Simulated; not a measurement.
```tsv
atom	x (Å)	y (Å)	z (Å)
C	-0.3685	-0.4693	0.4150
B	0.7394	0.2851	0.6673
Li	-0.8219	-1.1851	2.0797
Mg	-0.9438	-0.4499	-1.5042
H	-1.5201	-0.5043	-3.1056
H	1.7041	0.9319	0.9312
```

Geometry: B3LYP-D3(BJ)/def2-SVP.

These are results of isolated molecule in a Gaussian basis; Kohn-Sham density functional theory, functional PBE0, not measurements.

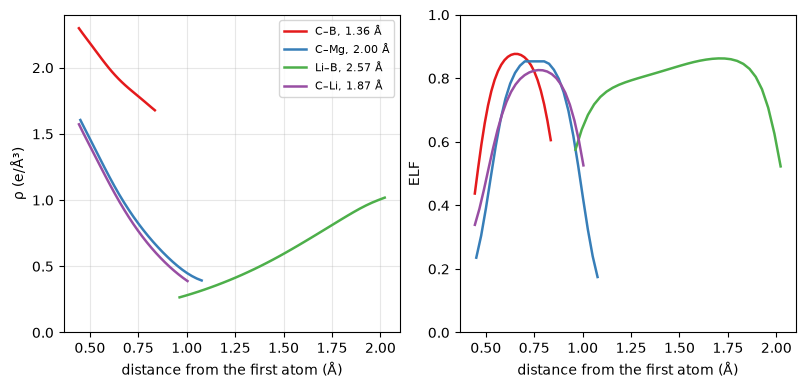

CH$_{2}$BLiMg (SMILES [MgH][C+]1[Li-][BH]1). Electron density and electron localisation function along straight lines between neighbouring atoms. The curves leave out the atomic cores.

Q: Compare the contacts.

A: C–B (1.36 Å): ρ is about 1.9 e/Å³ halfway; the ELF peaks at about 0.90 between the atoms; a covalent bond.
C–Mg (2.00 Å): ρ at the midpoint is about 0.45 e/Å³; the ELF peaks at about 0.85 in the valence shell of C, 0.7 Å from its nucleus, and is about 0.40 at the midpoint.
Li–B (2.57 Å): ρ at the midpoint is about 0.43 e/Å³; the ELF peaks at about 0.85 in the valence shell of B, 0.9 Å from its nucleus, and is about 0.80 at the midpoint.
C–Li (1.87 Å): the density is about 0.47 e/Å³ at the midpoint; the ELF peaks at about 0.85 in the valence shell of C, 0.8 Å from its nucleus, and is about 0.70 at the midpoint.

The run behind this (6 atoms in its input) took 8.7 s of wall time on one thread of Intel Xeon at 2.5 GHz (Skylake/Cascade Lake). Launch command: `dft run input.yaml --threads 1 --pin off --max-ram 2610MiB --events-out events.jsonl --progress --plain --runs-dir runs`. The host was shared, and the program was a development build.
